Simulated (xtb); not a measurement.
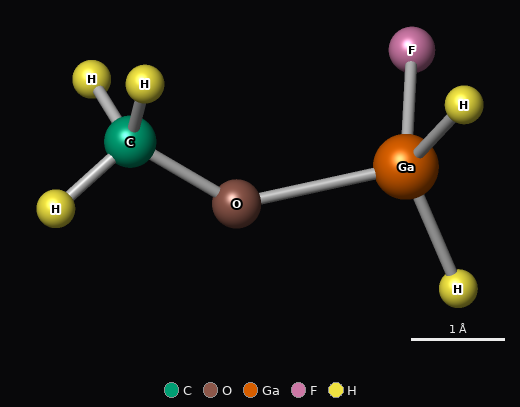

Figure 1. The structure as given in the input (ball-and-stick view, seen at a tilt). Sticks mark near contacts. Bond lengths as drawn: C–H 1.11 Å, C–O 1.39 Å, F–Ga 1.82 Å, Ga–H 1.54 to 1.55 Å and Ga–O 1.89 Å.

**Run report: CH₅FGaO (charge −1), frequency calculation**

CH₅FGaO, charge −1, computed with GFN1-xTB (xtb 6.7.1 later snapshot).

The geometry was optimised with GFN1-xTB.

**The input (mol.coord)**
```
$coord
      1.067128342576      2.646580334800      0.377321615304  c
      0.326072242804      0.602312407702     -1.105584269212  o
     -1.227188145332     -2.580383228654     -0.632661409263  ga
      0.841740707692     -4.428951118285      1.399020941844  f
      1.497400083892      4.306723632545     -0.825054426012  h
     -0.398807801341      3.264464085769      1.737527582548  h
      2.791049897027      2.257655801090      1.495132412543  h
     -3.748082795583     -2.290896083623      0.847447680588  h
     -1.149312531736     -3.777486934082     -3.293131231079  h
$end
```

**File xcontrol**
```
$hess
   step=0.001
$end
```

Run as:
```bash
xtb mol.coord --input xcontrol --gfn1 --chrg -1 --hess > xtb.out 2> xtb.err
```

**The program's output**
```
* xtb version 6.7.1
   ID    Z sym.   atoms
    1    6 c      1
    2    8 o      2
    3   31 ga     3
    4    9 f      4
    5    1 h      5-9

           -------------------------------------------------
          |                Calculation Setup                |
           -------------------------------------------------

          program call               : xtb mol.coord --input xcontrol --gfn1 --chrg -1 --hess
          coordinate file            : mol.coord
          omp threads                :                     1

########################################################################
[WARNING] Please study the warnings concerning your input carefully
-1- prog_main_parseArguments: The use of '--gfn1' is discouraged, please use '--gfn 1' next time
########################################################################

           -------------------------------------------------
          |                 G F N 1 - x T B                 |
           -------------------------------------------------

      * Hamiltonian:
        H0-scaling (s, p, d)           1.850000    2.250000    2.000000
        zeta-weighting                 0.000000
      * Dispersion:
        s8                             2.400000
        a1                             0.630000
        a2                             5.000000
        s9                             0.000000
      * Repulsion:
        kExp                           1.500000
        rExp                           1.000000
      * Coulomb:
        alpha                          2.000000
        third order                    atomic
        anisotropic                    false
      * Halogen bond correction:
        rad-scale                      1.300000
        damping                        0.440000

          ...................................................
          :                      SETUP                      :
          :.................................................:
          :  # basis functions                  32          :
          :  # atomic orbitals                  31          :
          :  # shells                           19          :
          :  # electrons                        26          :
          :  # halogen bonds                     0          :
          :  max. iterations                   250          :
          :  Hamiltonian                  GFN1-xTB          :
          :  restarted?                      false          :
          :  GBSA solvation                  false          :
          :  PC potential                    false          :
          :  electronic temp.          300.0000000     K    :
          :  accuracy                    1.0000000          :
          :  -> integral cutoff          0.2500000E+02      :
          :  -> integral neglect         0.1000000E-07      :
          :  -> SCF convergence          0.1000000E-05 Eh   :
          :  -> wf. convergence          0.2000000E-04 e    :
          :  Broyden damping             0.4000000          :
          :  net charge                         -1          :
          :  unpaired electrons                  0          :
          ...................................................

 iter      E             dE          RMSdq      gap      omega  full diag
   1    -16.3230892 -0.163231E+02  0.645E+00    7.75       0.0  T
   2    -16.3680390 -0.449498E-01  0.377E+00    7.29       1.0  T
   3    -16.3688451 -0.806066E-03  0.102E+00    6.78       1.0  T
   4    -16.3699722 -0.112712E-02  0.233E-01    6.97       1.0  T
   5    -16.3702527 -0.280533E-03  0.252E-02    6.92       1.3  T
   6    -16.3702551 -0.231119E-05  0.264E-03    6.93      12.6  T
   7    -16.3702551 -0.556020E-07  0.186E-03    6.94      17.9  T
   8    -16.3702551 -0.117108E-07  0.202E-04    6.94     165.2  T
   9    -16.3702551  0.191527E-10  0.103E-04    6.94     323.5  T
  10    -16.3702551 -0.495604E-10  0.144E-05    6.94    2312.6  T

   *** convergence criteria satisfied after 10 iterations ***

         #    Occupation            Energy/Eh            Energy/eV
      -------------------------------------------------------------
         1        2.0000           -0.5502330             -14.9726
       ...           ...                  ...                  ...
         7        2.0000           -0.3247184              -8.8360
         8        2.0000           -0.2767198              -7.5299
         9        2.0000           -0.2682651              -7.2999
        10        2.0000           -0.2585553              -7.0356
        11        2.0000           -0.2465566              -6.7091
        12        2.0000           -0.2408469              -6.5538
        13        2.0000           -0.2291066              -6.2343 (HOMO)
        14                          0.0258258               0.7028 (LUMO)
        15                          0.0714553               1.9444
        16                          0.0821892               2.2365
        17                          0.1021753               2.7803
        18                          0.1388604               3.7786
       ...                                ...                  ...
        31                          1.1190249              30.4502
      -------------------------------------------------------------
                  HL-Gap            0.2549324 Eh            6.9371 eV
             Fermi-level           -0.1016404 Eh           -2.7658 eV

 SCC (total)                   0 d,  0 h,  0 min,  0.005 sec
 SCC setup                      ...        0 min,  0.000 sec (  1.227%)
 Dispersion                     ...        0 min,  0.000 sec (  0.569%)
 classical contributions        ...        0 min,  0.000 sec (  0.112%)
 integral evaluation            ...        0 min,  0.001 sec ( 22.736%)
 iterations                     ...        0 min,  0.002 sec ( 36.062%)
 molecular gradient             ...        0 min,  0.002 sec ( 37.611%)
 printout                       ...        0 min,  0.000 sec (  1.471%)

         :::::::::::::::::::::::::::::::::::::::::::::::::::::
         ::                     SUMMARY                     ::
         :::::::::::::::::::::::::::::::::::::::::::::::::::::
         :: total energy             -16.302274999161 Eh    ::
         :: gradient norm              0.000042757124 Eh/a0 ::
         :: HOMO-LUMO gap              6.937063953445 eV    ::
         ::.................................................::
         :: SCC energy               -16.370255123687 Eh    ::
         :: -> electrostatic           0.198290820750 Eh    ::
         :: repulsion energy           0.069892339897 Eh    ::
         :: dispersion energy         -0.001912215372 Eh    ::
         :: halogen bond corr.         0.000000000000 Eh    ::
         :: add. restraining           0.000000000000 Eh    ::
         :: total charge              -1.000000000000 e     ::
         :::::::::::::::::::::::::::::::::::::::::::::::::::::

           -------------------------------------------------
          |                Numerical Hessian                |
           -------------------------------------------------
step length          :   0.00100
SCC accuracy         :   0.30000
Hessian scale factor :   1.00000
frozen atoms in %    :   0.00000    0
RMS gradient         :   0.00004
estimated CPU  time      0.00 min

writing file <hessian>, containing the non-mass-weighted Hessian matrix in atomic units (Eₕ/Bohr²).

 projected vibrational frequencies (cm⁻¹)
eigval :       -0.00    -0.00    -0.00     0.00     0.00     0.00
eigval :       72.78    77.03   117.93   189.83   359.29   392.96
eigval :      479.92   561.39   671.21   729.85  1151.51  1204.38
eigval :     1220.38  1489.17  1521.21  1523.97  1848.98  1962.68
eigval :     2846.20  2857.07  2875.93
           -------------------------------------------------
          |                Property Printout                |
           -------------------------------------------------

    * Orbital Energies and Occupations

         #    Occupation            Energy/Eh            Energy/eV
      -------------------------------------------------------------
         1        2.0000           -0.5502330             -14.9726
         2        2.0000           -0.5424321             -14.7603
         3        2.0000           -0.4583213             -12.4716
         4        2.0000           -0.3853330             -10.4854
         5        2.0000           -0.3741473             -10.1811
         6        2.0000           -0.3699960             -10.0681
         7        2.0000           -0.3247184              -8.8360
         8        2.0000           -0.2767198              -7.5299
         9        2.0000           -0.2682651              -7.2999
        10        2.0000           -0.2585554              -7.0356
        11        2.0000           -0.2465566              -6.7091
        12        2.0000           -0.2408469              -6.5538
        13        2.0000           -0.2291066              -6.2343 (HOMO)
        14                          0.0258259               0.7028 (LUMO)
        15                          0.0714553               1.9444
        16                          0.0821893               2.2365
        17                          0.1021753               2.7803
        18                          0.1388604               3.7786
        19                          0.1402655               3.8168
        20                          0.1565323               4.2595
        21                          0.1612725               4.3884
        22                          0.1639912               4.4624
        23                          0.2062811               5.6132
        24                          0.2256926               6.1414
       ...                                ...                  ...
        31                          1.1190249              30.4502
      -------------------------------------------------------------
                  HL-Gap            0.2549325 Eh            6.9371 eV
             Fermi-level           -0.1016404 Eh           -2.7658 eV

  Mulliken/CM5 charges         n(s)   n(p)   n(d)
     1      0.20335  0.08972   0.955  2.842  0.000
     2     -0.56947 -0.65556   1.638  4.931  0.000
     3      0.25625  0.18035   1.096  1.386  0.261
     4     -0.46617 -0.47973   1.799  5.667  0.000
     5     -0.04386  0.01292   1.044  0.000  0.000
     6     -0.03119  0.02525   1.031  0.000  0.000
     7     -0.02547  0.03115   1.025  0.000  0.000
     8     -0.16752 -0.10882   1.168  0.000  0.000
     9     -0.15592 -0.09527   1.156  0.000  0.000

Wiberg/Mayer (AO) data.
largest (>0.10) Wiberg bond orders for each atom

 ---------------------------------------------------------------------------
     #   Z sym  total        # sym  WBO       # sym  WBO       # sym  WBO
 ---------------------------------------------------------------------------
     1   6      3.967 --     2      1.010     5      0.981     7      0.979
                             6      0.979
     2   8      2.000 --     1      1.010     3      0.835
     3  31      3.475 --     9      0.891     8      0.882     4      0.856
                             2      0.835
     4   9      0.941 --     3      0.856
     5   1      1.029 --     1      0.981
     6   1      1.016 --     1      0.979
     7   1      1.019 --     1      0.979
     8   1      0.982 --     3      0.882
     9   1      0.985 --     3      0.891
 ---------------------------------------------------------------------------

Topologies differ in total number of bonds
Writing topology from bond orders to xtbtopo.mol

 dipole moment from electron density (au)
     X       Y       Z
   0.1450   2.5817   0.4531  total (Debye):    6.672

           -------------------------------------------------
          |               Frequency Printout                |
           -------------------------------------------------
 projected vibrational frequencies (cm⁻¹)
eigval :       -0.00    -0.00    -0.00     0.00     0.00     0.00
eigval :       72.78    77.03   117.93   189.83   359.29   392.96
Refinement of some symmetry elements was terminated before convergence was reached.
Some symmetry elements may remain unidentified.
Molecule has no symmetry elements
It seems to be the C1 point group
eigval :      479.92   561.39   671.21   729.85  1151.51  1204.38
eigval :     1220.38  1489.17  1521.21  1523.97  1848.98  1962.68
eigval :     2846.20  2857.07  2875.93
 reduced masses (amu)
    1:     11.10    2:      4.63    3:     10.05    4:     13.01    5:      6.59    6:      4.64
    7:      1.09    8:      3.62    9:      3.41   10:      8.59   11:      8.76   12:     18.16
   13:      1.21   14:      1.06   15:      1.05   16:      1.03   17:     10.10   18:      1.29
   19:      1.31   20:      1.12   21:      1.05   22:      1.05   23:      1.03   24:      1.01
   25:      1.09   26:      1.09   27:      1.03
 IR intensities (km·mol⁻¹)
    1:      5.72    2:      1.62    3:      8.42    4:      6.31    5:      2.89    6:      1.99
    7:      0.56    8:     10.35    9:     11.14   10:     29.37   11:    152.92   12:    139.49
   13:    215.50   14:      9.66   15:    374.27   16:    353.69   17:    169.81   18:      3.07
   19:      3.35   20:     16.43   21:      0.33   22:      0.98   23:    790.02   24:    224.10
   25:    114.52   26:    131.61   27:    144.43
 Raman intensities (Ä⁴*amu⁻¹)
    1:      0.00    2:      0.00    3:      0.00    4:      0.00    5:      0.00    6:      0.00
    7:      0.00    8:      0.00    9:      0.00   10:      0.00   11:      0.00   12:      0.00
   13:      0.00   14:      0.00   15:      0.00   16:      0.00   17:      0.00   18:      0.00
   19:      0.00   20:      0.00   21:      0.00   22:      0.00   23:      0.00   24:      0.00
   25:      0.00   26:      0.00   27:      0.00
 output can be read by thermo (or use thermo option).
 writing <g98.out> molden fake output.
 recommended (thermochemical) frequency scaling factor: 1.0
           -------------------------------------------------
          |             Thermodynamic Functions             |
           -------------------------------------------------

c1  symmetry found (for desy threshold:  0.10E+00) used in thermo

          ...................................................
          :                      SETUP                      :
          :.................................................:
          :  # frequencies                          21      :
          :  # imaginary freq.                       0      :
          :  linear?                             false      :
          :  only rotor calc.                    false      :
          :  symmetry                               c1      :
          :  rotational number                       1      :
          :  scaling factor                  1.0000000      :
          :  rotor cutoff                   50.0000000 cm⁻¹ :
          :  imag. cutoff                  -20.0000000 cm⁻¹ :
          :.................................................:

    mode    ω/cm⁻¹     T·S(HO)/kcal·mol⁻¹    T·S(FR)/kcal·mol⁻¹   T·S(vib)
   ------------------------------------------------------------------------
       1     72.78    -1.21544 ( 81.79%)    -0.94487 ( 18.21%)    -1.16616
       2     77.03    -1.18223 ( 84.92%)    -0.92811 ( 15.08%)    -1.14392
       3    117.93    -0.93439 ( 96.87%)    -0.80207 (  3.13%)    -0.93025
       4    189.83    -0.66471 ( 99.52%)    -0.66115 (  0.48%)    -0.66469
   ------------------------------------------------------------------------

   temp. (K)  partition function   enthalpy   heat capacity  entropy
                                   cal/mol     cal/K/mol   cal/K/mol   J/K/mol
 298.15  VIB   77.0                 2653.590     15.356     17.225
         ROT  0.115E+06              888.727      2.981     26.146
         INT  0.889E+07             3542.318     18.337     43.371
         TR   0.411E+26             1481.212      4.968     40.305
         TOT                        5023.5302    23.3051    83.6760   350.1004

       T/K    H(0)-H(T)+PV         H(T)/Eh          T*S/Eh         G(T)/Eh
   ------------------------------------------------------------------------
    298.15    0.800550E-02    0.630317E-01    0.397572E-01    0.232745E-01
   ------------------------------------------------------------------------

         :::::::::::::::::::::::::::::::::::::::::::::::::::::
         ::                  THERMODYNAMIC                  ::
         :::::::::::::::::::::::::::::::::::::::::::::::::::::
         :: total free energy         -16.279000503101 Eh   ::
         ::.................................................::
         :: total energy              -16.302274999162 Eh   ::
         :: zero point energy           0.055026158822 Eh   ::
         :: G(RRHO) w/o ZPVE           -0.031751662761 Eh   ::
         :: G(RRHO) contrib.            0.023274496061 Eh   ::
         :::::::::::::::::::::::::::::::::::::::::::::::::::::

           -------------------------------------------------
          | TOTAL ENERGY              -16.302274999162 Eh   |
          | TOTAL ENTHALPY            -16.239243335416 Eh   |
          | TOTAL FREE ENERGY         -16.279000503101 Eh   |
          | GRADIENT NORM               0.000042799291 Eh/α |
          | HOMO-LUMO GAP               6.937066417152 eV   |
           -------------------------------------------------

------------------------------------------------------------------------
------------------------------------------------------------------------
 total:
 *  cpu-time:     0 d,  0 h,  0 min,  0.189 sec
 * ratio c/w:     1.000 speedup
 SCF:
 *  cpu-time:     0 d,  0 h,  0 min,  0.005 sec
 * ratio c/w:     1.000 speedup
 analytical hessian:
 *  cpu-time:     0 d,  0 h,  0 min,  0.180 sec
 * ratio c/w:     1.000 speedup
```

**Standard error**
```
normal termination of xtb
```

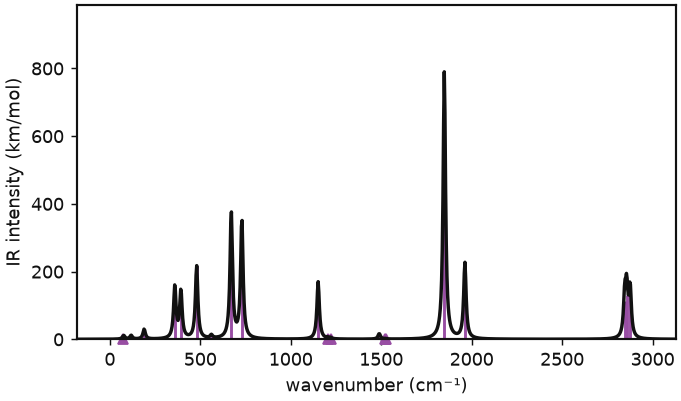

Figure 2. Harmonic infrared spectrum, unscaled: sticks (degenerate modes added up, dark ones marked on the axis) with a Lorentzian envelope of 16 cm⁻¹ full width, scaled to the tallest stick. 21 modes from 73 to 2876 cm⁻¹, none imaginary. The strongest line is at 1849 cm⁻¹ (790 km/mol).

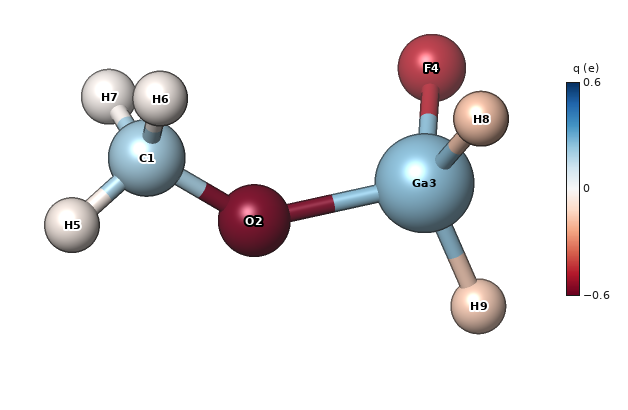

Figure 3. Mulliken charges, as the colour of each atom (ball-and-stick view, seen at a tilt; atoms are numbered from 1 in the order of the input). By element: C +0.20, O −0.57, Ga +0.26, F −0.47 and H −0.17 to −0.03 e.

**Summary**

```tsv
quantity	value
outcome	converged
electrons treated	26
total energy	−16.302275 hartree
dispersion energy	−0.001912 hartree
basis functions	32
HOMO	−6.23 eV
LUMO	0.70 eV
zero-point energy	0.055026 hartree
wavenumbers, lowest and highest	73 and 2876 cm⁻¹
hardware	1 thread of Arm Neoverse V2, 24 GiB of memory available, shared host
peak memory	0.074 GiB
```

**Notes**

Settings noted for this run: method = gfn1-xtb; task = frequencies; x = {"hess_step": 0.001}; geo = {"prev": "A"}.
